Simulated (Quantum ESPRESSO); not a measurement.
# Band gap under strain: honeycomb CdS monolayer

Runs of a honeycomb CdS monolayer, by vdW-DF-cx in Quantum ESPRESSO; each point is a run of its own.

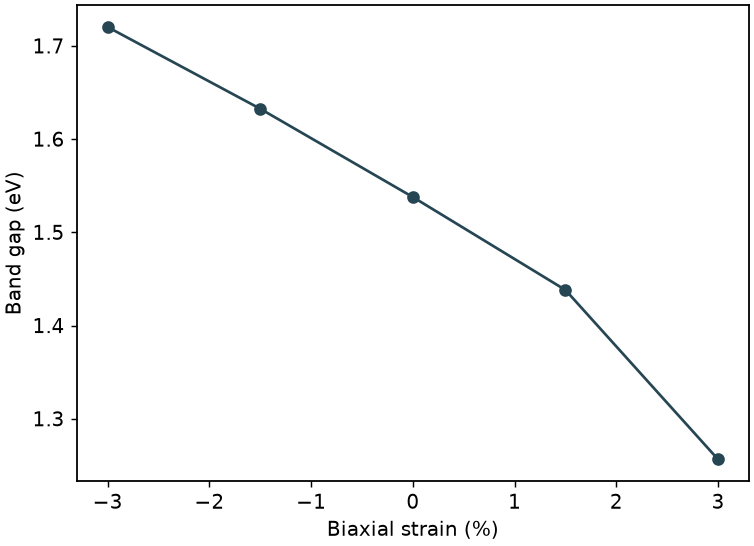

The gap is 1.54 eV in the starting cell, from which the strain counts, 1.72 eV at −3 % and 1.26 eV at +3 %. The gaps are taken between the mesh's k-points, so a finer mesh can make them a little smaller.

Values given without a source come from calculations.

The run (Quantum ESPRESSO, whole script of 5 runs, vdW-DF-cx, CdS, k-mesh 12×12×1, cutoff 40 Ry) took 7.4 min on 2 MPI ranks of Intel Xeon Platinum 8488C (Sapphire Rapids), shared host.

[This study's Quantum ESPRESSO runs used version 7.5.]
